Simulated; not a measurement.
**Stretching the linear Mo chain, moments started antiparallel**

Does stretching change the magnetism or the channel count of the linear Mo chain, moments started antiparallel?

Main program and level: unnamed code; DFT PBE, plane waves, PAW; relaxation of a chain's period, in the first sound run; inputs show where later runs differ.

### 1. Starting point

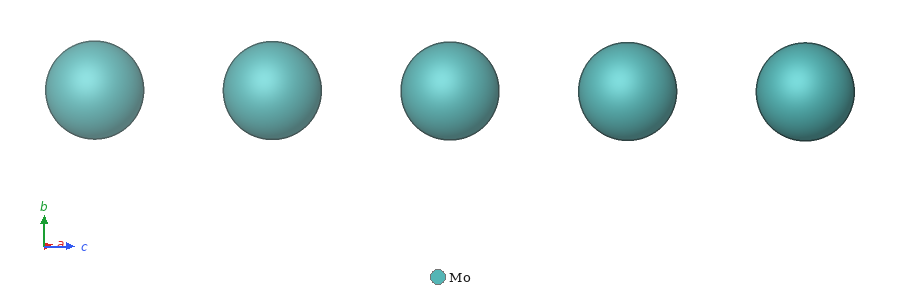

The starting structure, seen from the side, with the c axis across the page (molybdenum teal). 1×1×2 cells are drawn. Some periodic images of atoms are drawn too.

The cell holds 2 atoms: 2 Mo. Its edges and angles: a = 7.500 Å, b = 7.500 Å, c = 5.852 Å, α = 90.0°, β = 90.0°, γ = 90.0°. Vacuum lies along a and b. The structure's axis is c.

### 2. Relaxation of atoms and period

Band widths follow the bond lengths, so the chain is relaxed first. The atoms and the third cell vector are free; the box across stays fixed as vacuum. Moments are seeded so that a magnetic state can form if it lies lower. A Fermi-Dirac smearing is set since the result may be a metal. The pressure printed is a third of the stress's trace over the whole box, vacuum included; only the stress along the axis is relaxed.

File input.yaml:

```yaml
crystal:
  lattice:
    - [7.5, 0.0, 0.0]
    - [0.0, 7.5, 0.0]
    - [0.0, 0.0, 5.852]
  atoms:
    - { symbol: Mo, position: [0.5, 0.5, 0.0], spin: 3.0 }
    - { symbol: Mo, position: [0.5, 0.5, 0.5], spin: -3.0 }
magnetization:
  spin_polarized: true
kpoints:
  mp_grid: { grid: [1, 1, 14] }
scf:
  occupations: { method: fermi_dirac, width: 0.05 }
hamiltonian:
  xc: pbe
relax:
  cell: { fix: [a, b, alpha, beta, gamma] }
  max_steps: 60
```

Launch:

```
dft run input.yaml --threads 4 --pin off --max-ram 8192MiB --backend cpu --events-out ev --progress --plain --runs-dir out
```

Numbers of over 12 decimals in the logs are rounded to 6 here.

The program printed:

```text
Engine: dft, aarch64-unknown-linux-gnu
Pseudopotentials: kind: paw
Pseudopotential: Mo, paw, valence charge 14, recommended cutoff 420 eV (normal), Mo.paw
Functional definition: PBE
  parameter kappa = 0.804
  parameter beta = 0.066725
  exchange = pbe_x(kappa = kappa, mu = beta*pi^2/3)
  correlation = pbe_c(beta = beta)
Crystal: 2 atoms, lattice volume = 329.175 Å³
Basis set: ecut = 420 eV, 6427 PW (Γ), exchange–correlation on 108×108×80 points (8 copies of the dense FFT grid, shifted against one another)
Bands: 21, of which v1, the nominal top of the filled ones, is band 14 counted from 1 (13 counted from 0)
Symmetry: 16 space group operations
Space group: P4/mmm (ITA 123), of the structure as read, at distance tolerance 6.9e-5 Å
Magnetic group: BNS 123.348 (UNI 1008), of the structure as read, at distance tolerance 6.9e-5 Å
k-points: 8 of 14
Non-local potential: Mo, projectors of the file, l = 0: 3, l = 1: 2, l = 2: 2, l = 3: 1
PAW form: soft (Blöchl's): semilocal exchange-correlation on the pseudo side does not see the compensation charge
PAW one-centre angular grid: Mo, 590 points (default); XC on 64 Gauss nodes
Initial density: superposition of atomic densities (neutral atoms: chi_scale 0, normalization atom)
Starting moments: Σ|m| = 6 μB on 2 of 2 sites
Starting magnetic order: antiferromagnet; a translation exchanges its spin sublattices: spin-degenerate at every k-point
Initial wavefunctions: pseudopotential atomic-orbital guess
Functional: x = pbe(κ = 0.804, μ = 0.219515), c = pbe(β = 0.066725)
iter 1 solved again at ethr=2.22e-3 eV; its pass at ethr=3.10e-3 eV (dr2=6.20e-1 eV) is discarded
SCF iter   1: F=—  HF=-9901.079805 eV  |F-HF|=—  |Δ(HF+E_count)|=         —  Δρ=1.09e-2 (↑1.09e-2 ↓1.09e-2)  dr2=6.28e-1  dr2_m=2.49e-1  M=0.000 μB ∫|m|=7.247 μB  β_m=0.30  ethr=2.22e-3  ⟨swp⟩=1.0  Hψ=957  notcnv=0
Mixer restart at iter 1: flushing history
preconditioner: auto → Resta (q_TF=auto, 1.809 Å⁻¹)  ε∞=10.3  [insulator: Δε(μ)=0.176 eV  Ē_g=2.322 eV  σ=0.050 eV  W_gap=0.68  n_scr=30 (ndim 8)  ℏωp=7.1 eV  f_vac=0.606  D(μ)=4.93/eV (n_scr^D=26)  ε∞_Penn≈10.3  vacuum switching on, ρ_ref=3.9e-4 e/Å³]
spin=Collinear: Resta preconditioning applied to the charge; magnetization (m = ρ↑ − ρ↓) channel mixes plain (no charge-response kernel on spin).
SCF iter   2: F=—  HF=-9901.232124 eV  |F-HF|=—  |Δ(HF+E_count)|=   1.52e-1  Δρ=8.99e-3 (↑8.99e-3 ↓8.99e-3)  dr2=2.26e-1  dr2_m=2.06e-1  M=0.000 μB ∫|m|=7.603 μB  β_m=0.65  ethr=2.22e-3  ⟨swp⟩=2.0  Hψ=214  notcnv=0
SCF iter   3: F=—  HF=-9902.145813 eV  |F-HF|=—  |Δ(HF+E_count)|=         —  Δρ=7.31e-3 (↑7.31e-3 ↓7.31e-3)  dr2=4.73e-2  dr2_m=1.57e-1  M=0.000 μB ∫|m|=8.967 μB  β_m=0.65  ethr=8.08e-4  ⟨swp⟩=2.1  Hψ=322  notcnv=0  defer=7
Mixer restart at iter 3: flushing history
SCF iter   4: F=—  HF=-9902.126686 eV  |F-HF|=—  |Δ(HF+E_count)|=   1.91e-2  Δρ=2.73e-3 (↑2.73e-3 ↓2.73e-3)  dr2=1.15e-2  dr2_m=2.17e-2  M=0.000 μB ∫|m|=9.044 μB  β_m=0.82  ethr=1.69e-4  ⟨swp⟩=2.6  Hψ=277  notcnv=0  defer=8
SCF iter   5: F=—  HF=-9902.123123 eV  |F-HF|=—  |Δ(HF+E_count)|=   3.56e-3  Δρ=3.04e-4 (↑3.04e-4 ↓3.04e-4)  dr2=2.81e-3  dr2_m=1.88e-4  M=0.000 μB ∫|m|=9.115 μB  β_m=0.91  ethr=4.09e-5  ⟨swp⟩=3.0  Hψ=307  notcnv=0  defer=8
SCF iter   6: F=—  HF=-9902.122713 eV  |F-HF|=—  |Δ(HF+E_count)|=   4.10e-4  Δρ=1.91e-4 (↑1.91e-4 ↓1.91e-4)  dr2=6.69e-4  dr2_m=5.86e-5  M=0.000 μB ∫|m|=9.120 μB  β_m=0.96  ethr=1.00e-5  ⟨swp⟩=2.0  Hψ=220  notcnv=0  defer=8
SCF iter   7: F=—  HF=-9902.122915 eV  |F-HF|=—  |Δ(HF+E_count)|=   2.02e-4  Δρ=5.52e-5 (↑5.52e-5 ↓5.52e-5)  dr2=9.21e-5  dr2_m=3.62e-6  M=0.000 μB ∫|m|=9.120 μB  β_m=0.98  ethr=2.39e-6  ⟨swp⟩=2.2  Hψ=253  notcnv=0  defer=8
SCF iter   8: F=—  HF=-9902.122965 eV  |F-HF|=—  |Δ(HF+E_count)|=   4.99e-5  Δρ=1.26e-5 (↑1.26e-5 ↓1.26e-5)  dr2=2.97e-6  dr2_m=1.26e-7  M=0.000 μB ∫|m|=9.117 μB  β_m=0.99  ethr=3.29e-7  ⟨swp⟩=2.0  Hψ=220  notcnv=0  defer=8
SCF iter   9: F=—  HF=-9902.122990 eV  |F-HF|=—  |Δ(HF+E_count)|=   2.43e-5  Δρ=3.40e-6 (↑3.40e-6 ↓3.40e-6)  dr2=1.79e-7  dr2_m=1.48e-8  M=0.000 μB ∫|m|=9.117 μB  β_m=0.99  ethr=1.06e-8  ⟨swp⟩=3.2  Hψ=256  notcnv=0  defer=8
SCF iter  10: F=-9902.122994 eV  HF=-9902.122994 eV  |F-HF|=4.40e-7  |Δ(HF+E_count)|=   4.06e-6  Δρ=6.53e-7 (↑6.53e-7 ↓6.53e-7)  dr2=9.65e-9  dr2_m=3.42e-10  M=0.000 μB ∫|m|=9.117 μB  ethr=3.57e-10  ⟨swp⟩=2.2  Hψ=539  notcnv=0
SCF 1 converged in 10 iterations: F = -9902.122994 eV  dr2 = 9.65e-9
  greatest PAW one-centre occupation: 0.999 electrons in one spin orbital (limit 2), on the Mo atom at site 1 (counted from 0), in its partial waves of l = 0
relax step   1: F+E_penalty+E_count = -9902.12299405 eV  Δ(F+E_penalty+E_count) = +0.000e0 eV  max|allowed force component| = 0.000e0 eV/Å  Δτ_max = 0.0000 Å  P = -1.386 GPa  Ω = 329.175 Å³  fix = [a, b, alpha, beta, gamma]  reactions: a -0.233, b -0.233 GPa  (10 SCF iters, dr2 threshold 1.00e-7 eV, accepted)
Crystal: 2 atoms, lattice volume = 313.128 Å³
Basis set: ecut = 420 eV, 6179 PW (Γ), exchange–correlation on 108×108×80 points (8 copies of the dense FFT grid, shifted against one another)
Initial density: handed on by an earlier stage of this run
Starting moments: Σ|m| = 6 μB on 2 of 2 sites; this step starts from the density that it was given
Initial wavefunctions: those handed on with the density
iter 1 solved again at ethr=4.26e-5 eV; its pass at ethr=3.10e-3 eV (dr2=1.19e-2 eV) is discarded
SCF iter   1: F=—  HF=-9902.522202 eV  |F-HF|=—  |Δ(HF+E_count)|=         —  Δρ=3.62e-3 (↑3.62e-3 ↓3.62e-3)  dr2=1.32e-2  dr2_m=3.49e-2  M=0.000 μB ∫|m|=8.547 μB  β_m=0.30  ethr=4.26e-5  ⟨swp⟩=1.8  Hψ=1038  notcnv=0
preconditioner: auto → Resta (q_TF=auto, 1.824 Å⁻¹)  ε∞=5.9  [insulator: Δε(μ)=0.777 eV  Ē_g=3.272 eV  σ=0.050 eV  W_gap=1.00  n_scr=30 (ndim 8)  ℏωp=7.3 eV  f_vac=0.627  D(μ)=0.01/eV (n_scr^D=0)  ε∞_Penn≈5.9  vacuum switching on, ρ_ref=7.8e-4 e/Å³]
spin=Collinear: Resta preconditioning applied to the charge; magnetization (m = ρ↑ − ρ↓) channel mixes plain (no charge-response kernel on spin).
SCF iter   2: F=—  HF=-9902.511694 eV  |F-HF|=—  |Δ(HF+E_count)|=   1.05e-2  Δρ=2.48e-3 (↑2.48e-3 ↓2.48e-3)  dr2=6.44e-3  dr2_m=1.63e-2  M=0.000 μB ∫|m|=8.553 μB  β_m=0.62  ethr=4.26e-5  ⟨swp⟩=1.1  Hψ=177  notcnv=0
SCF iter   3: F=—  HF=-9902.504180 eV  |F-HF|=—  |Δ(HF+E_count)|=   7.51e-3  Δρ=1.47e-4 (↑1.47e-4 ↓1.47e-4)  dr2=1.93e-4  dr2_m=3.62e-5  M=0.000 μB ∫|m|=8.564 μB  β_m=0.73  ethr=2.30e-5  ⟨swp⟩=2.0  Hψ=308  notcnv=0
[...]
SCF 3 converged in 7 iterations: F = -9902.884184 eV  dr2 = 1.02e-8
relax step   3: F+E_penalty+E_count = -9902.88418441 eV  Δ(F+E_penalty+E_count) = -3.800e-1 eV  max|allowed force component| = 0.000e0 eV/Å  Δτ_max = 0.0000 Å  P = -1.376 GPa  Ω = 297.080 Å³  energy of the carried Pulay correction = +9.041e-4 eV  fix = [a, b, alpha, beta, gamma]  reactions: a -0.262, b -0.262 GPa  (7 SCF iters, dr2 threshold 2.00e-7 eV, accepted)
[...]
relax step   4: F+E_penalty+E_count = -9903.19360922 eV  Δ(F+E_penalty+E_count) = -3.094e-1 eV  max|allowed force component| = 0.000e0 eV/Å  Δτ_max = 0.0000 Å  P = -0.965 GPa  Ω = 281.033 Å³  energy of the carried Pulay correction = +1.393e-3 eV  fix = [a, b, alpha, beta, gamma]  reactions: a -0.280, b -0.280 GPa  (7 SCF iters, dr2 threshold 2.00e-7 eV, accepted)
[...]
relax step   5: F+E_penalty+E_count = -9903.33773531 eV  Δ(F+E_penalty+E_count) = -1.441e-1 eV  max|allowed force component| = 0.000e0 eV/Å  Δτ_max = 0.0000 Å  P = -0.387 GPa  Ω = 264.986 Å³  energy of the carried Pulay correction = +1.910e-3 eV  fix = [a, b, alpha, beta, gamma]  reactions: a -0.287, b -0.287 GPa  (8 SCF iters, dr2 threshold 2.00e-7 eV, accepted)
[...]
relax step   6: F+E_penalty+E_count = -9903.33718452 eV  Δ(F+E_penalty+E_count) = +5.508e-4 eV  max|allowed force component| = 0.000e0 eV/Å  Δτ_max = 0.0000 Å  P = -0.075 GPa  Ω = 259.697 Å³  energy of the carried Pulay correction = +2.086e-3 eV  fix = [a, b, alpha, beta, gamma]  (6 SCF iters, dr2 threshold 2.00e-7 eV, rejected (line search))
[...]
relax step   7: F+E_penalty+E_count = -9903.34179002 eV  Δ(F+E_penalty+E_count) = -4.055e-3 eV  max|allowed force component| = 0.000e0 eV/Å  Δτ_max = 0.0000 Å  P = -0.162 GPa  Ω = 262.341 Å³  energy of the carried Pulay correction = +1.997e-3 eV  fix = [a, b, alpha, beta, gamma]  reactions: a -0.290, b -0.290 GPa  (10 SCF iters, accepted)
[...]
relax step   8: F+E_penalty+E_count = -9903.34189407 eV  Δ(F+E_penalty+E_count) = -1.041e-4 eV  max|allowed force component| = 0.000e0 eV/Å  Δτ_max = 0.0000 Å  P = -0.191 GPa  Ω = 262.705 Å³  energy of the carried Pulay correction = +1.985e-3 eV  fix = [a, b, alpha, beta, gamma]  reactions: a -0.290, b -0.290 GPa  (6 SCF iters, dr2 threshold 2.18e-8 eV, accepted)
Basis set: ecut = 420 eV, 5135 PW (Γ), exchange–correlation on 108×108×64 points (8 copies of the dense FFT grid, shifted against one another)
Initial wavefunctions: pseudopotential atomic-orbital guess (no wavefunctions were taken with the density)
iter 1 solved again at ethr=2.69e-7 eV; its pass at ethr=3.10e-3 eV (dr2=7.52e-5 eV) is discarded
SCF iter   1: F=—  HF=-9903.340756 eV  |F-HF|=—  |Δ(HF+E_count)|=         —  Δρ=6.95e-5 (↑6.95e-5 ↓6.95e-5)  dr2=5.68e-6  dr2_m=1.18e-6  M=0.000 μB ∫|m|=5.748 μB  β_m=0.65  ethr=2.69e-7  ⟨swp⟩=3.9  Hψ=1289  notcnv=0
preconditioner: auto → Resta (q_TF=auto, 1.879 Å⁻¹)  ε∞=5.2  [insulator: Δε(μ)=0.261 eV  Ē_g=3.892 eV  σ=0.050 eV  W_gap=0.51  n_scr=38 (ndim 8)  ℏωp=7.9 eV  f_vac=0.630  D(μ)=1.62/eV (n_scr^D=4)  ε∞_Penn≈5.2  vacuum switching on, ρ_ref=1.1e-3 e/Å³]
spin=Collinear: Resta preconditioning applied to the charge; magnetization (m = ρ↑ − ρ↓) channel mixes plain (no charge-response kernel on spin).
SCF iter   2: F=—  HF=-9903.340598 eV  |F-HF|=—  |Δ(HF+E_count)|=   1.59e-4  Δρ=2.53e-5 (↑2.53e-5 ↓2.53e-5)  dr2=7.19e-7  dr2_m=1.75e-7  M=0.000 μB ∫|m|=5.747 μB  β_m=0.63  ethr=2.03e-8  ⟨swp⟩=2.5  Hψ=281  notcnv=0
SCF iter   3: F=—  HF=-9903.340599 eV  |F-HF|=—  |Δ(HF+E_count)|=   1.16e-6  Δρ=2.56e-6 (↑2.56e-6 ↓2.56e-6)  dr2=7.15e-9  dr2_m=2.55e-9  M=0.000 μB ∫|m|=5.747 μB  β_m=0.66  ethr=2.57e-9  ⟨swp⟩=2.8  Hψ=283  notcnv=0
SCF iter   4: F=—  HF=-9903.340599 eV  |F-HF|=—  |Δ(HF+E_count)|=   3.83e-8  Δρ=5.71e-7 (↑5.71e-7 ↓5.71e-7)  dr2=1.07e-9  dr2_m=1.86e-10  M=0.000 μB ∫|m|=5.747 μB  β_m=0.83  ethr=2.55e-11  ⟨swp⟩=2.0  Hψ=259  notcnv=0
SCF iter   5: F=—  HF=-9903.340599 eV  |F-HF|=—  |Δ(HF+E_count)|=   4.81e-8  Δρ=8.54e-8 (↑8.54e-8 ↓8.54e-8)  dr2=4.63e-11  dr2_m=9.35e-12  M=0.000 μB ∫|m|=5.747 μB  β_m=0.92  ethr=3.82e-12  ⟨swp⟩=2.2  Hψ=268  notcnv=0
SCF iter   6: F=—  HF=-9903.340599 eV  |F-HF|=—  |Δ(HF+E_count)|=  7.28e-12  Δρ=1.94e-8 (↑1.94e-8 ↓1.94e-8)  dr2=2.15e-12  dr2_m=5.00e-13  M=0.000 μB ∫|m|=5.747 μB  β_m=0.96  ethr=1.00e-12  ⟨swp⟩=2.1  Hψ=185  notcnv=0
SCF iter   7: F=-9903.340599 eV  HF=-9903.340599 eV  |F-HF|=0.00e0  |Δ(HF+E_count)|=  3.64e-12  Δρ=5.36e-9 (↑5.36e-9 ↓5.36e-9)  dr2=3.86e-13  dr2_m=2.21e-14  M=0.000 μB ∫|m|=5.747 μB  ethr=1.00e-12  ⟨swp⟩=4.0  Hψ=623  notcnv=0
SCF 9 converged in 7 iterations: F = -9903.340599 eV  dr2 = 3.86e-13
relax step   9: F+E_penalty+E_count = -9903.34059905 eV  Δ(F+E_penalty+E_count) = +1.295e-3 eV  max|allowed force component| = 0.000e0 eV/Å  Δτ_max = 0.0000 Å  P = -0.193 GPa  Ω = 262.705 Å³  fix = [a, b, alpha, beta, gamma]  reactions: a -0.291, b -0.291 GPa  stress off target by 2.95e-3 GPa on what of the cell is left free  SCF on the basis re-selected at this cell (its energy is not comparable with the rows above)  (7 SCF iters)
basis re-selected at this cell: Δ(F+E_penalty+E_count) = +1.295e-3 eV, ΔP = -0.002 GPa vs the last step (what re-selecting the basis moved, of the pressure what is left beyond the Pulay correction that the steps carried, after the strain that the cell walked since its last selection, with what the two solves' SCF thresholds leave and, on support functions, any second-order correction that the steps lacked; it is no measure of the basis error at this ecutwfc). The dense FFT grid was sized anew with the basis: this SCF ran on 54×54×32 points, the steps before it on 54×54×40, so part of this shift can come from that change (see relax.cell in the input reference). [rest of the remark cut]
SCF converged after 7 iterations
Magnetization: 0.0000 μB (14.0000 up, 14.0000 down)
Absolute magnetization: 5.7473 μB (∫|ρ↑−ρ↓|, with the PAW one-centre terms)
Spin contamination: 2.2382 ħ² per cell (⟨S²⟩ above its minimum at these occupations)
Per-site moments (μB) at R_I (Å): [(1.746978, 0.963253), (-1.746978, 0.963253)]
Free energy (F): -9903.340599 eV
Harris-Foulkes:  -9903.340599 eV  (|F-HF|=0.00e0)
Internal energy: -9903.328175 eV  (E = F + TS)
E sigma→0 (E₀):  -9903.334387 eV
Entropy (-TS):   -0.012424 eV (-6.212 meV/atom)
Fermi energy:    -1.378192 eV
--- Per-component energies (eV) ---
  E_band       = -711.335902
  E_kinetic    = 882.690312
  E_local      = -6229.299358  (includes V_loc(G=0)·N_el)
  E_nonlocal   = 298.459682
  E_hartree    = 2539.864774
  E_xc         = -360.258122
  E_vxc        = -448.623048  (∫ρ·V_xc dr)
  E_paw        = -6407.168064  (= ΣΔE_a)
  E_vpaw       = -294.293183  (= ΣTr[D̂ρ^β])
  E_aug_tail   = 0.000090  (compensation charges beyond the density's cutoff)
  E_ewald      = -627.617490
  E_smearing   = -0.012424  (= −TS)
  E_closure    = -0.000000  (closes the sum)
  Σ components = -9903.340599   (vs F -9903.340599, Δ=0.00e0)
--- Forces (eV/Å), atoms counted from 1 ---
  atom   1  Mo     0.00000000    -0.00000000     0.00000000
  atom   2  Mo     0.00000000    -0.00000000     0.00000000
  max |Σ_I F_I| component: 7.57e-29 eV/Å
--- Stress (GPa, compression-positive) ---
       -0.290923       0.000000       0.000000
        0.000000      -0.290923       0.000000
        0.000000       0.000000       0.002950
  P = ⅓ Tr σ = -0.1930 GPa (-1.930 kbar)
--- Relaxed structure (8 steps of the walk, 7 accepted, 1 SCFs on fresh bases) ---
  F+E_penalty+E_count = -9903.34059905 eV   max|allowed force component| = 0.000e0 eV/Å   (the final SCF, on the basis selected at the relaxed cell)
  cell:  # Å, volume = 262.7053 Å³
    - [7.5, 0.0, 0.0]
    - [0.0, 7.5, 0.0]
    - [0.0, 0.0, 4.670317]
  atoms:
    - { symbol: Mo, position: [0.5, 0.5, 0.0] }
    - { symbol: Mo, position: [0.5, 0.5, 0.5] }
```

The job ended after 8.7 s (4 threads of Arm Neoverse V2, shared host; peak memory 0.59 GiB).

Relaxation path:

```tsv
step	energy less that of the first step (eV)	largest force component (eV/Å)	pressure (GPa)	volume (Å³)
1	0.0000	0.0000	-1.39	329.17
2	-0.3812	0.0000	-1.45	313.13
3	-0.7612	0.0000	-1.38	297.08
4	-1.0706	0.0000	-0.96	281.03
5	-1.2147	0.0000	-0.39	264.99
6	-1.2142	0.0000	-0.07	259.70
7	-1.2188	0.0000	-0.16	262.34
8	-1.2189	0.0000	-0.19	262.71
9*	-1.2176	0.0000	-0.19	262.71
```

Relaxation steps marked * repeat the geometry before them on a plane-wave basis chosen anew for their cell, so energy and pressure can jump there. Relaxation step 6 was tried and not accepted.

The run keeps the 16 symmetry operations that it works with, so distortions that break them were not tested.

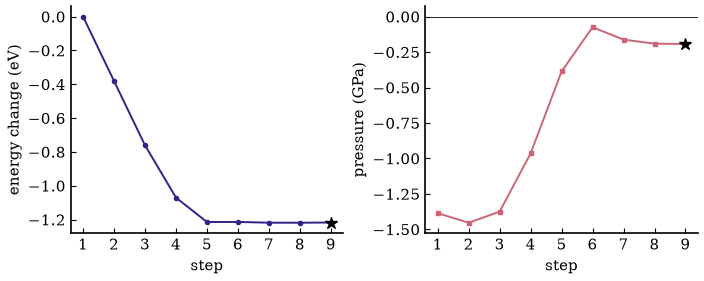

Energy and pressure along the relaxation. Stars mark steps on a basis chosen anew.

```tsv
cell as run	before	after	change
c (Å)	5.852	4.670	-20.2 %
```

Final coordinates:

```xyz
2
Lattice="7.5000 0.0000 0.0000 0.0000 7.5000 0.0000 0.0000 0.0000 4.6703" Properties=species:S:1:pos:R:3
Mo    3.7500    3.7500    0.0000
Mo    3.7500    3.7500    2.3352
```

This step gave:

```yaml
energy_at_zero_smearing: -9903.3344 eV
absolute_moment: 5.747 μB
cell_length_along_the_wire: 4.670 Å
```

Site moment by atom:

```tsv
atom	site moment (μB)
Mo1	1.75
Mo2	-1.75
```

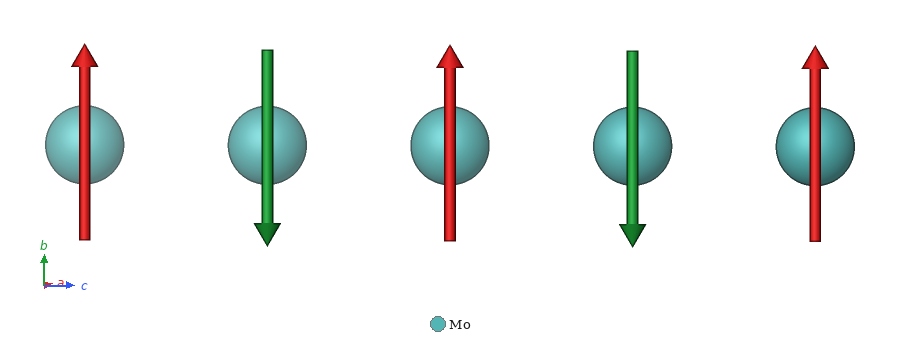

Site moment as arrows, the longest 1.75 μB. Up and down stand for the sign. Arrows give size and sign along the axis of quantisation, drawn up and down the page. The two directions have two colours. 1×1×2 cells are drawn. Some periodic images of atoms are drawn too.

The cell's length comes to 4.670 Å with an absolute moment of 5.75 μB a cell. That is -20 % against the start, more than a small adjustment.

(Continued in part 2 of 3.)

[Logs are printed without paths, hosts, clocks, repeated set-up lines and the standing remarks that a program may print on its own settings, such as how far it seeks lower states.]

[Hosts, paths, dates, database ids (printed as entryN), source tags and the programs' standing remarks are cut or masked in the printed files.]
